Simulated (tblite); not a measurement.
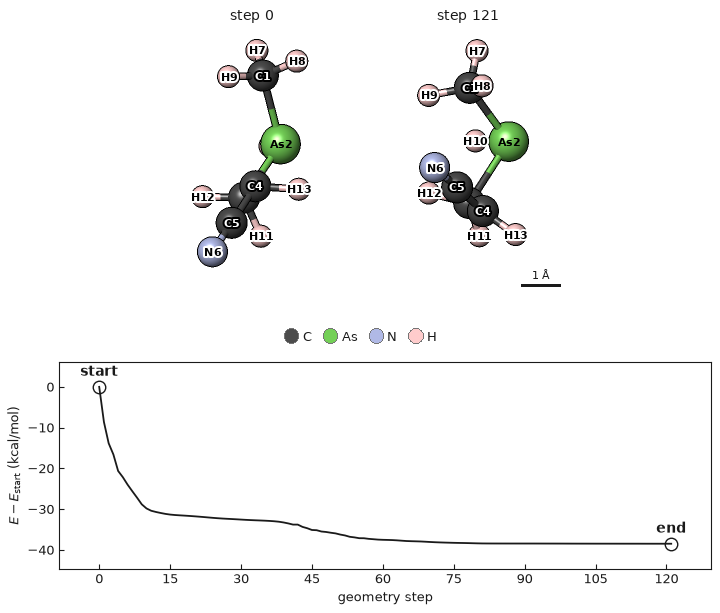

First and last geometry of a relaxation of C4H7AsN (multiplicity 2), with the history of the run. A ball-and-stick model, seen from a free direction.

Computed with GFN2-xTB geometry optimisation, gas phase (tblite 0.8.0). 

**What do the curves and the structures tell?**

It converged. The N atom moves most after the best rigid fit: 2.20 Å. Largest moves by element: N 2.20 Å, H 1.26 Å, C 0.97 Å, As 0.32 Å. Near-neighbour distances that change, for instance: As–C 1.955 → 2.062 Å, C–C 1.455 → 1.368 Å, C–C 1.534 → 1.452 Å, C–H 1.137 → 1.081 Å. Among the angles between lasting bonds that change: C–As–H 112.7° → 92.0°, C–C–H 104.5° → 120.0°, C–As–H 109.6° → 94.7°. Over 121 geometry steps the energy falls by 38.5 kcal/mol.

| step | E − E(0), kcal/mol |
| --- | --- |
| 0 | 0.00 |
| 1 | -8.63 |
| 2 | -13.84 |
| 3 | -16.59 |
| 4 | -20.63 |
| 5 | -22.16 |
| 6 | -23.98 |
| 7 | -25.60 |
| 8 | -27.17 |
| 9 | -28.81 |
| 10 | -29.82 |
| 16 | -31.43 |
| 22 | -31.92 |
| 28 | -32.42 |
| 33 | -32.73 |
| 39 | -33.26 |
| 45 | -35.11 |
| 51 | -36.23 |
| 57 | -37.28 |
| 63 | -37.65 |
| 68 | -37.93 |
| 74 | -38.23 |
| 80 | -38.39 |
| 86 | -38.43 |
| 92 | -38.43 |
| 98 | -38.45 |
| 103 | -38.46 |
| 109 | -38.47 |
| 115 | -38.47 |
| 121 | -38.48 |

Time and hardware: the GFN2-xTB geometry optimisation behind this (13 atoms in its input) needed 0.53 s (wall time) on one thread of Arm Neoverse V2, with a peak memory of 0.18 GiB. The host was shared, so the time is rough.
